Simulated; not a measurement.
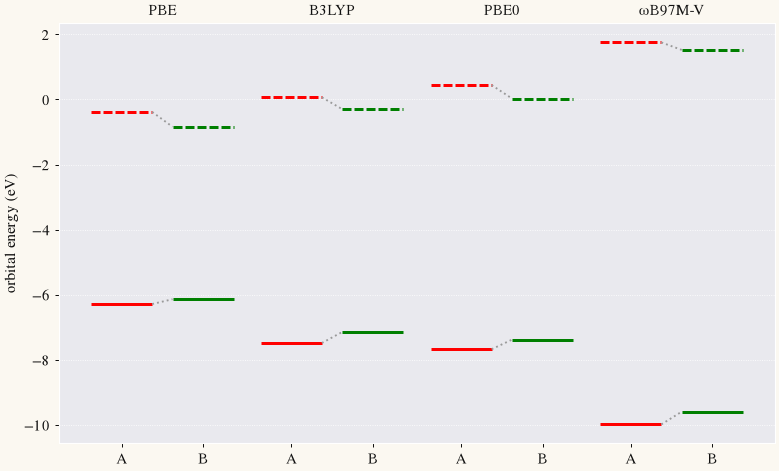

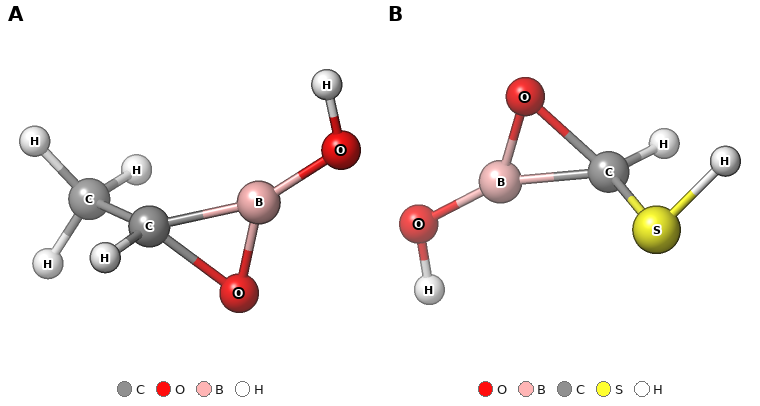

One change: A, C₂H₅BO₂ (SMILES C[C@H]1OB1O), becomes B, CH₃BO₂S (SMILES OB1O[C@H]1S). CH₃ on C is replaced by SH. HOMO (solid) and LUMO (dashed) computed in def2-TZVPP at PBE0-D4/def2-TZVP geometries, both minima by their frequencies, gas phase. Empty levels above zero depend strongly on the basis.

Question: What does the change do to HOMO and LUMO?

Answer: PBE: the HOMO rises by 0.15 eV, the LUMO falls by 0.46 eV, and the separation goes from 5.90 to 5.30 eV. B3LYP: the HOMO rises by 0.34 eV, the LUMO falls by 0.36 eV, and the separation goes from 7.55 to 6.85 eV. PBE0: the HOMO rises by 0.29 eV, the LUMO falls by 0.41 eV, and the separation goes from 8.12 to 7.41 eV. ωB97M-V: the HOMO rises by 0.39 eV, the LUMO falls by 0.23 eV, and the separation goes from 11.74 to 11.12 eV.

Question: Do the functionals agree on the effect?

Answer: They agree on the direction for both levels; the HOMO shift lies between 0.15 and 0.39 eV and the LUMO shift between −0.46 and −0.23 eV, while the separations themselves differ by up to 5.8 eV between functionals.
